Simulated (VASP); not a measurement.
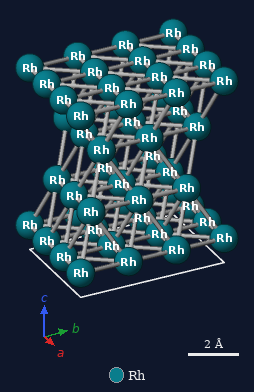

This is the input geometry for a relaxation of a slab of composition Rh. The picture is a ball-and-stick view of the 3 × 3 repeat of the cell, outlined in the plane, without the vacuum, seen slightly off an axis.

The run lets the atoms move in a fixed cell.

These are results of Kohn-Sham DFT of a periodic cell, r2SCAN with rVV10, VASP PAW PBE potentials, recommended (VASP), not measurements.

Input
```
  PREC = Accurate
  ENCUT = 520
  EDIFF = 1E-6
  ISMEAR = 1
  SIGMA = 0.1
  LREAL = F
  LASPH = T
  NELM = 120
  ALGO = Normal
  ISIF = 2
  LWAVE = F
  LCHARG = F
  LDIPOL = T
  IDIPOL = 3
  DIPOL = 0.5 0.5 0.500
  METAGGA = R2SCAN
  LMIXTAU = T
  LUSE_VDW = T
  IVDW_NL = 2
  BPARAM = 11.95
  CPARAM = 0.0093
  IBRION = 2
  NSW = 90
  EDIFFG = -0.02
  KPAR = 2
```

Run as
```bash
cat potpaw_PBE.64/Rh_pv/POTCAR > POTCAR
mpirun -np 2 vasp_std > vasp.out
```

The structure:
```
Rh
1.0
     2.69978    0.00000    0.00000
    -1.34989    2.33808    0.00000
     0.00000    0.00000   27.26935
Rh
4
Direct
  0.00000 0.00000 0.38043
  0.66667 0.33333 0.46014
  0.33333 0.66667 0.53986
  0.00000 0.00000 0.61957
```

**Predict the outcome.**

The energy falls by 9.4 meV per cell of the calculation in 4 geometry steps. The largest force component goes from 0.19 to 0.016 eV/Å. The largest moves relative to the layer's centre, 0.037 Å, are those of Rh atoms. The lattice vectors keep their values. Some distances before and after: Rh–Rh 2.675 → 2.651 Å.

Run time: the VASP run behind this (4 atoms in its input) took 82 min on 2 MPI ranks of AMD EPYC 7R13 (Zen 3). The host was shared with other jobs.
